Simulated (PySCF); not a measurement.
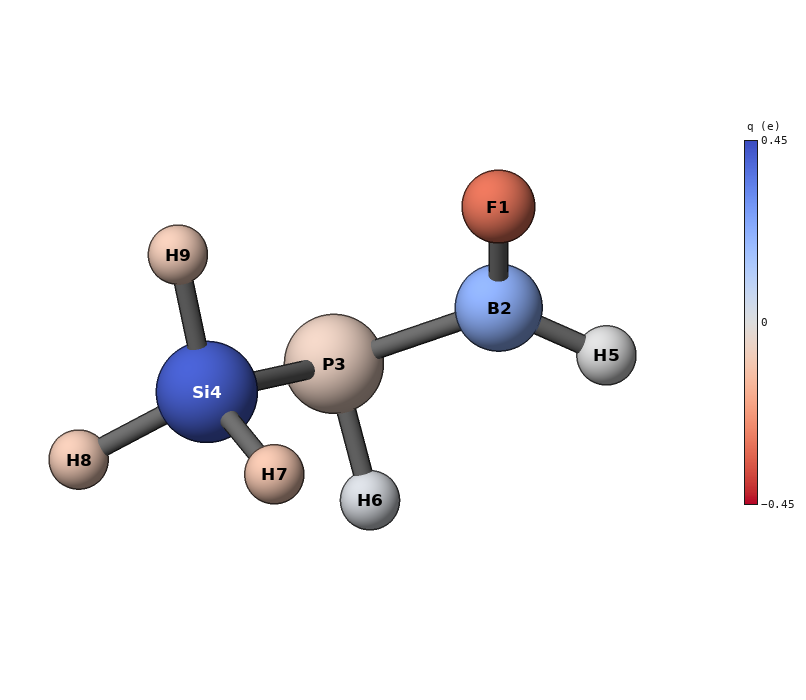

Atoms are coloured by their IAO charges. Computed geometry: PBE0-D3(BJ)/def2-SVP optimisation. No frequency run is at hand to confirm it as a minimum. Level of theory: PBE0/aug-cc-pVDZ, gas phase (PySCF 2.14.0).

Q: Which atom carries the highest charge (most positive or least negative)?

A: Si4 (0.41 e).

Q: And the lowest?

A: F1 (−0.30 e).

List the IAO charges.

```csv
atom,value (e)
F1,−0.30
B2,0.21
P3,−0.06
Si4,0.41
H5,0.00
H6,0.01
H7,−0.10
H8,−0.09
H9,−0.09
```

Time and hardware: the PBE0/aug-cc-pVDZ NMR shielding run behind this (9 atoms in its input) took 9.6 s (wall time) on one thread (processor not recorded).
